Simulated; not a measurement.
C2H5NO2: several calculations on one system

## 1. Relaxation

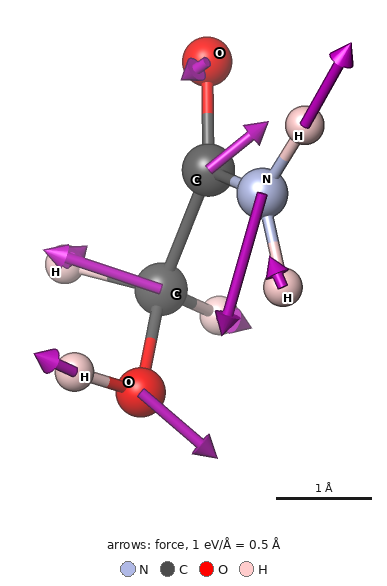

Starting geometry of C$_{2}$H$_{5}$NO$_{2}$ with the computed forces as purple arrows. A ball-and-stick model, seen from a free direction.

The run was meant to prepare an end point of a later path (torsion) calculation, from a guessed geometry; whether the relaxed structure still is that end point isn't judged here.

These are results of RKS PBE-D4/def2-SVP, not measurements.

The input:
```yaml
crystal:
  periodic: [false, false, false]
  atoms:
    - { symbol: "N", position_ang: [0.6206, -0.2079, -1.263] }
    - { symbol: C, position_ang: [-0.0956, -0.7974, -0.2603] }
    - { symbol: O, position_ang: [-0.4987, -1.9549, -0.3768] }
    - { symbol: C, position_ang: [-0.2411, 0.0752, 0.9818] }
    - { symbol: O, position_ang: [-0.0382, 1.4366, 0.746] }
    - { symbol: H, position_ang: [0.8628, -0.7212, -2.0566] }
    - { symbol: H, position_ang: [1.1508, 0.66, -1.0464] }
    - { symbol: H, position_ang: [-1.3167, -0.0194, 1.3022] }
    - { symbol: H, position_ang: [0.3529, -0.2781, 1.8184] }
    - { symbol: H, position_ang: [-0.7136, 1.7559, 0.1577] }
basis:
  gaussian: { orbitals: def2-SVP }
hamiltonian:
  xc: pbe
  dispersion: d4
relax:
  f_tol: 0.015
  max_steps: 40
```

Run as
```bash
dft run input.yaml --threads 2 --pin off --max-ram 3072MiB --backend cpu --events-out ev --progress --plain --runs-dir out
```

> Is this structure relaxed? If not, where do the atoms go?

It isn't relaxed: the largest force vector, on N1, is 3.18 eV/Å. The final displacements follow the starting forces only in part (cosine between the two patterns 0.34). The largest move after the best rigid fit is that of H10, 0.13 Å. By element the largest moves are H 0.13 Å, O 0.07 Å, C 0.07 Å, N 0.04 Å. Some distances before and after: N1–H6 0.976 → 1.019 Å, C4–H9 1.085 → 1.111 Å, C4–O5 1.396 → 1.420 Å, O5–H10 0.951 → 0.975 Å. Bond angles that change, for instance: O5–C4–H8 105.6° → 113.6°, C2–C4–H9 112.9° → 106.9°, N1–C2–O3 120.5° → 125.2°. After 9 geometry steps the energy has fallen by 0.251 eV. The largest force component goes from 2.6 to 0.014 eV/Å.

## 2. Relaxation

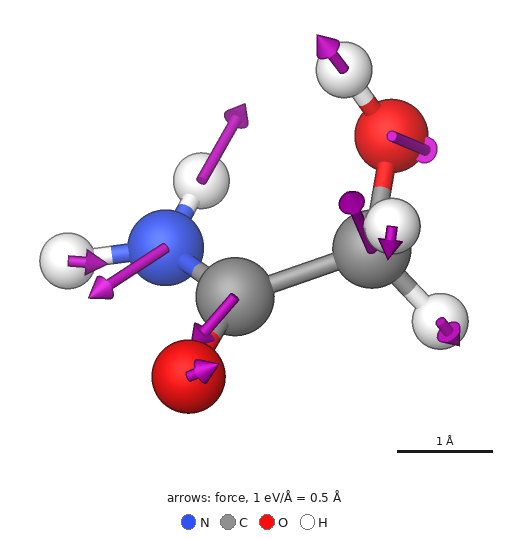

Starting geometry of C2H5NO2 with the computed forces as purple arrows. The picture is a ball-and-stick view, seen at a tilt.

The run was meant to prepare an end point of a later path (torsion) calculation, from a guessed geometry; whether the relaxed structure still is that end point isn't judged here.

These are results of RKS PBE-D4/def2-SVP, not measurements.

Input file:
```yaml
crystal:
  periodic: [false, false, false]
  atoms:
    - { symbol: "N", position_ang: [0.6206, -0.2079, -1.263] }
    - { symbol: C, position_ang: [-0.0956, -0.7974, -0.2603] }
    - { symbol: O, position_ang: [-0.34828, -0.17967, 0.77432] }
    - { symbol: C, position_ang: [-0.59132, -2.19779, -0.60467] }
    - { symbol: O, position_ang: [0.11495, -2.81085, -1.64174] }
    - { symbol: H, position_ang: [0.8628, -0.7212, -2.0566] }
    - { symbol: H, position_ang: [1.1508, 0.66, -1.0464] }
    - { symbol: H, position_ang: [-0.39655, -2.82819, 0.30811] }
    - { symbol: H, position_ang: [-1.6626, -2.23733, -0.77307] }
    - { symbol: H, position_ang: [1.01635, -2.94413, -1.36985] }
basis:
  gaussian: { orbitals: def2-SVP }
hamiltonian:
  xc: pbe
  dispersion: d4
relax:
  f_tol: 0.015
  max_steps: 40
output:
  orbitals: {}
```

Command:
```bash
dft run input.yaml --threads 2 --pin off --max-ram 3072MiB --backend cpu --events-out ev --progress --plain --runs-dir out
```

Q: Is this structure relaxed? If not, where do the atoms go?

A: It isn't relaxed: the largest force vector, on C4, is 2.49 eV/Å. The final displacements follow the starting forces only in part (cosine between the two patterns 0.31). H7 moves most after the best rigid fit: 0.18 Å. Largest moves by element: H 0.18 Å, N 0.10 Å, O 0.08 Å, C 0.07 Å. Near-neighbour distances that change, for instance: N1–H6 0.976 → 1.021 Å, C4–H9 1.085 → 1.111 Å, C4–O5 1.396 → 1.421 Å, O5–H10 0.951 → 0.975 Å. Among the angles between lasting bonds that change: O5–C4–H8 105.6° → 113.7°, C2–C4–H9 112.9° → 106.9°, N1–C2–O3 120.5° → 125.2°. The energy falls by 25.4 kJ/mol in 6 accepted moves (8 points after the start). The largest force component goes from 1.9 to 0.012 eV/Å. The line search rejected the trial steps at points 3, 5 of the run, counted from 0. The run took 16 s on 2 threads of Arm Neoverse V1, with other jobs on the host, peak memory 0.12 GiB.

## 3. Path

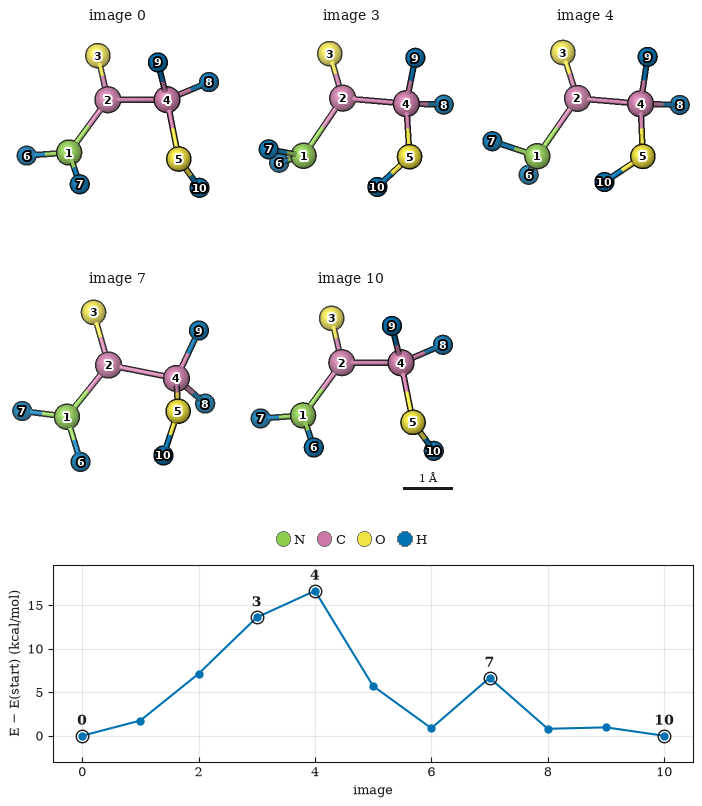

A search for the minimum-energy path of C2H5NO2 by the nudged elastic band. Images are numbered from 0 (start) to 10 (end). The picture is a ball-and-stick view, seen at a tilt.

Theory: RKS PBE-D4/def2-SVP. Set-up: 9 movable images; climbing image; force threshold 0.05 eV/Å; iteration limit 60; starting path through a guess of the saddle point.

Q: What happens along the path, and what is the barrier?

A: The barrier is about 16.7 kcal/mol in both directions, with image 4 at the top; the ends have the same energy. The profile has 2 maxima (images 4, 7) with a dip at image 6 (+0.9 kcal/mol), so the process runs in steps. The path has more than one stage, and so few images may leave a stage unresolved. No bond forms or breaks between the ends. Among the angles between lasting bonds that change up to the highest image: H6–N1–H7 121.1° → 104.0°, C2–N1–H6 119.5° → 107.3°. The band converged in 33 iterations. The largest component of the band force went from 31 to 0.043 eV/Å. The climbing image converged on the top of the path. Its vibrational analysis gives one imaginary mode (412i cm⁻¹), as a transition state must have.

Cost: 7.1 min on 2 threads of Arm Neoverse V1 (shared host), peak memory 0.13 GiB.
